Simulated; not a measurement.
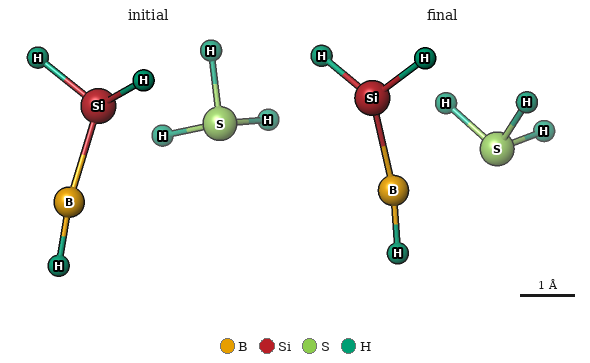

The structure of BSiH₆S (charge +1) before (left) and after (right) a relaxation, at one scale.

A ball-and-stick model, seen from a free direction.

Theory: RKS PBE0-D4/def2-TZVP.

Input file:
```yaml
crystal:
  periodic: [false, false, false]
  atoms:
    - {symbol: B, position_ang: [-1.109967, 0.631811, -1.183864]}
    - {symbol: Si, position_ang: [0.517517, 0.750113, -0.247205]}
    - {symbol: S, position_ang: [0.049683, -1.508549, 2.005753]}
    - {symbol: H, position_ang: [-2.190088, 0.346979, -1.632671]}
    - {symbol: H, position_ang: [0.088640, -2.564008, 2.960926]}
    - {symbol: H, position_ang: [0.601648, 1.976076, 0.616164]}
    - {symbol: H, position_ang: [1.706828, 0.465843, -1.121320]}
    - {symbol: H, position_ang: [0.209171, -2.378571, 0.962173]}
    - {symbol: H, position_ang: [1.390602, -1.268100, 2.147718]}
basis:
  gaussian: {orbitals: def2-TZVP}
total_charge: 1
hamiltonian: {xc: pbe0, dispersion: d4}
relax: {f_tol: 0.005, max_steps: 200}
```

Launched with:
```bash
dft run in.yaml --threads 2 --pin off --events-out ev --progress --plain --max-ram 4352MiB
```

**What changed between the two?**

After 44 accepted moves (49 points after the start) the energy has fallen by 2.66 kcal/mol. Largest force component: 0.76 eV/Å at the start, 0.0044 eV/Å at the end. The line search rejected the trial steps at points 3, 26, 28, 34, 45 of the run, counted from 0. The forces were under the threshold at step 32 (counted from 0), but the run went on from there. H9 moves most after the best rigid fit: 1.25 Å. Largest moves by element: H 1.25 Å, B 0.71 Å, S 0.60 Å, Si 0.52 Å. Among the contacts that change: Si2–S3 3.224 → 3.712 Å, B1–Si2 1.881 → 1.840 Å, S3–H5 1.424 → 1.384 Å, B1–H4 1.204 → 1.180 Å. Bond angles that change, for instance: B1–Si2–H6 112.7° → 118.6°.

Limits of the set-up: the start holds two separate molecules, 3.2 Å apart at their closest, whose relative position is a soft coordinate.

Time and hardware: the PBE0-D4/def2-TZVP run behind this (9 atoms in its input) needed 2.1 min on 2 threads of Arm Neoverse V1. The host was shared with other jobs. The program was a development build.
